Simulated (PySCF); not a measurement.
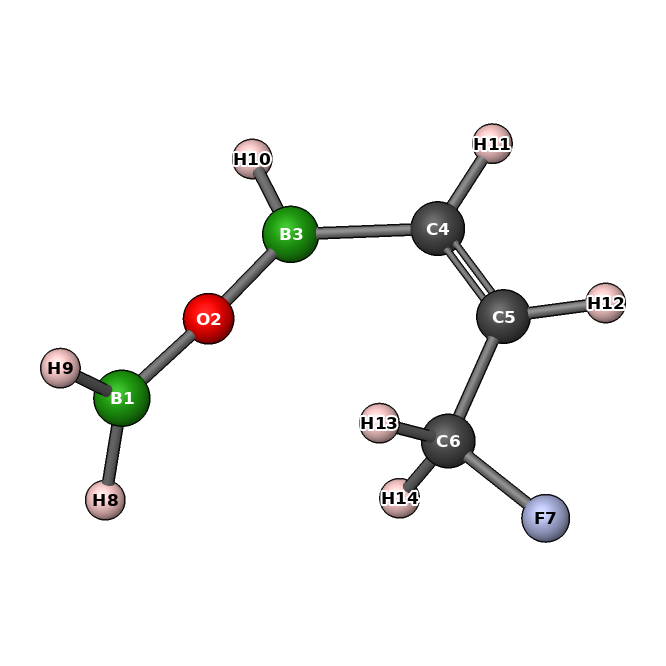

The questions are on ESP-fitted charges. The geometry was computed by an optimisation with GFN2-xTB. No frequency run is at hand to confirm it as a minimum. Properties computed with PBE0/pcSseg-1, gas phase (PySCF 2.14.0).

Give the ESP-fitted charges atom by atom.

| atom | value (e) |
| --- | --- |
| B1 | 0.31 |
| O2 | −0.25 |
| B3 | 0.51 |
| C4 | −0.59 |
| C5 | 0.05 |
| C6 | 0.10 |
| F7 | −0.26 |
| H8 | −0.12 |
| H9 | −0.11 |
| H10 | −0.15 |
| H11 | 0.20 |
| H12 | 0.12 |
| H13 | 0.09 |
| H14 | 0.10 |

The geometry is semi-empirical. Around B such bond lengths and angles can be off by a tenth of an ångström or more and by several degrees, and values that hang on the shape move with them.

The PBE0/pcSseg-1 NMR shielding run behind this (14 atoms in its input) took 35 s (wall time) on one thread of Arm Neoverse N1, with a peak memory of 0.72 GiB. The host was shared with other jobs, which can slow a run.
